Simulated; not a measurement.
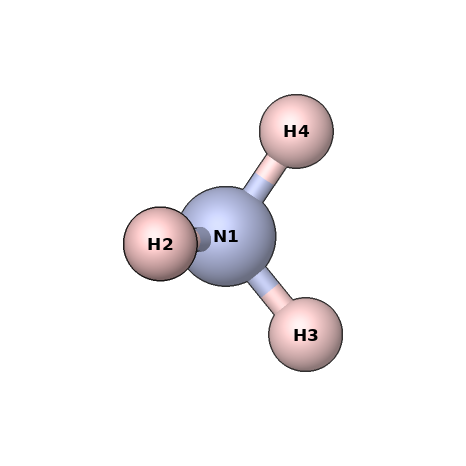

The atoms are numbered. The geometry was computed by an optimisation with PBE0-D4/def2-TZVP.

Which atoms are bonded, and how long are the bonds?

```csv
bond,length (Å)
N1–H2,1.013
N1–H3,1.013
N1–H4,1.013
```

The PBE0-D4/def2-TZVP relaxation behind this (4 atoms in its input) took 1.2 s (wall time) on 2 threads of Arm Neoverse V1. The host was shared, so the time is rough. The program was a development build.
